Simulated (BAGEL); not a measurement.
# B3LYP/6-31G(d) (density fitting with qzvpp-jkfit, spherical functions) run of GaAsH4 (SMILES [GaH2][AsH2])

What is the energy change on altering one bond length of GaAsH4 at B3LYP/6-31G* (density fitting with qzvpp-jkfit, spherical functions)? 

The results are computed with BAGEL 1.2.2.

6 further runs of the same task are left out: 3 that didn't finish, 3 set aside as unsound or not needed.

### Step 1. The structure to begin with

GaAsH4 has 6 atoms, charge 0, and is taken as a singlet. SMILES: `[GaH2][AsH2]`. Geometry: a GFN2-xTB relaxation, a rough one for these elements and not checked as a minimum.

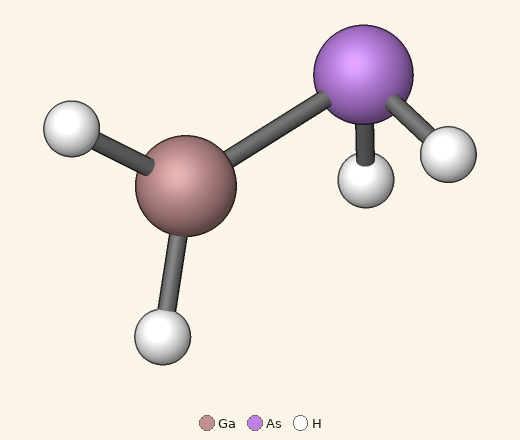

Viewed from a chosen angle; gallium pink, arsenic purple, hydrogen white.

### Step 2. A single-point energy at B3LYP/6-31G(d) (density fitting with qzvpp-jkfit, spherical functions)

File calc.json:

```json
{ "bagel": [

{
  "title": "molecule",
  "basis": "6-31gs.json",
  "df_basis": "qzvpp-jkfit",
  "angstrom": "true",
  "geometry": [
    { "atom": "Ga", "xyz": [      -0.464760,      -0.770390,      -0.271560 ] },
    { "atom": "As", "xyz": [       0.369240,       1.500550,      -0.427600 ] },
    { "atom": "H", "xyz": [       0.116920,      -1.888760,       0.729810 ] },
    { "atom": "H", "xyz": [      -1.665560,      -1.457060,      -1.093730 ] },
    { "atom": "H", "xyz": [       1.693460,       0.952870,       0.046150 ] },
    { "atom": "H", "xyz": [      -0.049290,       1.662800,       1.016930 ] }
  ]
},

{ "title": "ks", "xc_func": "b3lyp" },

{ "title": "print", "file": "orbitals.molden", "orbitals": "true" }

]}
```

The basis set 6-31G* is read from a file made from the Basis Set Exchange's data (not shown).

Started as:

```bash
$ BAGEL_NUM_THREADS=1 BAGEL calc.json > calc.out
```

Output:

```text
* using 1 threads per process

  ===============================================================
  ===============================================================

  *** Geometry ***

  { "atom" : "Ga", "xyz" : [     -0.878269,     -1.455826,     -0.513174 ] },
  { "atom" : "As", "xyz" : [      0.697762,      2.835629,     -0.808047 ] },
  { "atom" : "H", "xyz" : [      0.220947,     -3.569239,      1.379141 ] },
  { "atom" : "H", "xyz" : [     -3.147452,     -2.753444,     -2.066850 ] },
  { "atom" : "H", "xyz" : [      3.200176,      1.800663,      0.087211 ] },
  { "atom" : "H", "xyz" : [     -0.093145,      3.142237,      1.921719 ] },

  Number of auxiliary basis functions:      604

  Since a DF basis is specified, we compute 2- and 3-index integrals:
    o Being stored without compression. Storage requirement is 0.025 GB

  Number of basis functions:       72
  Number of electrons      :       68

    * METHOD: MOLECULE                             0.33

  *** Kohn-Sham DFT ***

    * Removing 8673 points whose weight is below 1.00e-10
    * Grid points: 80763

  === Nuclear Repulsion ===
   289.2561489135

       - DIIS with orbital gradients will be used.

  === KS iteration (b3lyp / 6-31gs.json) ===
      0      -4078.57759664          0.17187856           0.29
      1      -3840.75803383          0.26624861           0.27
      2      -3994.48011885          0.13743571           0.27
      3      -3992.85803950          0.20917362           0.27
      4      -4138.46183268          0.16190562           0.27
      5      -4158.32474923          0.11593873           0.27
      6      -4156.95550920          0.11304632           0.27
      7      -4046.41757245          0.21594749           0.27
      8      -4067.30434471          0.22116263           0.27
      9      -4162.06541448          0.03344360           0.27
     10      -4160.43306756          0.03787039           0.27
     11      -4162.61485180          0.00617894           0.27
     12      -4162.63441174          0.00275420           0.27
     13      -4162.63820306          0.00065773           0.27
     14      -4162.63843608          0.00013898           0.27
     15      -4162.63844103          0.00003657           0.27
     16      -4162.63844205          0.00000444           0.27
     17      -4162.63844207          0.00000099           0.27
     18      -4162.63844207          0.00000038           0.27
     19      -4162.63844207          0.00000014           0.27
     20      -4162.63844207          0.00000004           0.27
     21      -4162.63844207          0.00000001           0.27
    * SCF iteration converged.

    * Permanent dipole moment:
           (   -0.107160,    -0.116318,    -0.099996) a.u.

    * METHOD: KS                                   6.21

    * METHOD: PRINT                                0.01

  ===============================================================
```

Run time: 6.9 s. Hardware: 1 thread of Arm Neoverse V2, shared host; peak memory 0.35 GiB.

### Step 3. The distorted shape, same level

File calc.json:

```json
{ "bagel": [

{
  "title": "molecule",
  "basis": "6-31gs.json",
  "df_basis": "qzvpp-jkfit",
  "angstrom": true,
  "geometry": [
    { "atom": "Ga", "xyz": [   -2.053794,   -0.113186,   -0.840049 ] },
    { "atom": "As", "xyz": [   -1.219794,    2.157754,   -0.996089 ] },
    { "atom": "H", "xyz": [   -1.472114,   -1.231556,    0.161321 ] },
    { "atom": "H", "xyz": [   -3.254594,   -0.799856,   -1.662219 ] },
    { "atom": "H", "xyz": [    1.693460,    0.952870,    0.046150 ] },
    { "atom": "H", "xyz": [   -1.638324,    2.320004,    0.448441 ] }
  ]
},
{ "title": "ks", "xc_func": "b3lyp" },
{ "title": "print", "file": "orbitals.molden", "orbitals": true }

]}
```

The basis set 6-31G* is read from a file made from the Basis Set Exchange's data (not shown).

Started as:

```bash
$ BAGEL_NUM_THREADS=1 BAGEL calc.json > calc.out
```

Output:

```text
* using 1 threads per process

  ===============================================================
  ===============================================================

  *** Geometry ***

  { "atom" : "Ga", "xyz" : [     -3.881108,     -0.213891,     -1.587463 ] },
  { "atom" : "As", "xyz" : [     -2.305077,      4.077564,     -1.882335 ] },
  { "atom" : "H", "xyz" : [     -2.781892,     -2.327304,      0.304853 ] },
  { "atom" : "H", "xyz" : [     -6.150291,     -1.511509,     -3.141139 ] },
  { "atom" : "H", "xyz" : [      3.200176,      1.800663,      0.087211 ] },
  { "atom" : "H", "xyz" : [     -3.095984,      4.384172,      0.847431 ] },

  Number of auxiliary basis functions:      604

  Since a DF basis is specified, we compute 2- and 3-index integrals:
    o Being stored without compression. Storage requirement is 0.025 GB

  Number of basis functions:       72
  Number of electrons      :       68

    * METHOD: MOLECULE                             0.34

  *** Kohn-Sham DFT ***

    * Removing 7867 points whose weight is below 1.00e-10
    * Grid points: 81569

  === Nuclear Repulsion ===
   280.9968199013

       - DIIS with orbital gradients will be used.

  === KS iteration (b3lyp / 6-31gs.json) ===
      0      -4077.73784818          0.17118050           0.29
      1      -3839.51969819          0.25486506           0.27
      2      -3992.54860256          0.13515986           0.27
      3      -3995.45666106          0.20231403           0.27
      4      -4140.66058622          0.16173317           0.27
      5      -4156.99454201          0.11980495           0.27
      6      -4157.97139181          0.11542756           0.28
      7      -4052.42845663          0.19857808           0.28
      8      -4063.94173968          0.23509603           0.28
      9      -4161.53700203          0.04237710           0.28
     10      -4162.33498888          0.02448820           0.28
     11      -4162.35072597          0.01419493           0.28
     12      -4162.20252948          0.01454154           0.28
     13      -4162.37609448          0.01094852           0.28
     14      -4162.49037360          0.00241227           0.28
     15      -4162.49261196          0.00173494           0.28
     16      -4162.49434977          0.00047131           0.28
     17      -4162.49443648          0.00014724           0.28
     18      -4162.49443913          0.00012879           0.28
     19      -4162.49442982          0.00018226           0.28
     20      -4162.49445129          0.00000315           0.28
     21      -4162.49445129          0.00000278           0.28
     22      -4162.49445130          0.00000037           0.28
     23      -4162.49445130          0.00000013           0.28
     24      -4162.49445130          0.00000003           0.28
     25      -4162.49445130          0.00000002           0.28
     26      -4162.49445130          0.00000001           0.28
    * SCF iteration converged.

    * Permanent dipole moment:
           (    0.622110,    -0.265891,     0.084982) a.u.

    * METHOD: KS                                   7.72

    * METHOD: PRINT                                0.01

  ===============================================================
```

Wall time 8.4 s (1 thread of Arm Neoverse V2, shared host); peak memory 0.35 GiB.

### Step 4. Results

At B3LYP/6-31G* (density fitting with qzvpp-jkfit, spherical functions):

| quantity | value |
| --- | --- |
| first shape: total energy | -4162.63844 Eh |
| first shape: dipole moment | 0.48 D |
| first shape: HOMO energy | -7.14 eV |
| first shape: LUMO energy | -2.08 eV |
| first shape: HOMO–LUMO gap | 5.06 eV |
| distorted shape: total energy | -4162.49445 Eh |
| distorted shape: dipole moment | 1.73 D |
| distorted shape: HOMO energy | -6.48 eV |
| distorted shape: LUMO energy | -4.51 eV |
| distorted shape: HOMO–LUMO gap | 1.97 eV |
| energy change with the As2–H5 bond stretched from 1.509 to 3.320 Å | 3.918 eV |

In words: One bond (distorted shape) is far stretched, which a spin-restricted single reference describes badly; a broken-symmetry solution may lie lower. With the As2–H5 bond stretched from 1.509 to 3.320 Å the energy rises by 3.92 eV (90 kcal/mol). The first shape isn't relaxed at this level, so the change isn't measured from a minimum. A restricted reference can't describe the breaking bond well at this length.
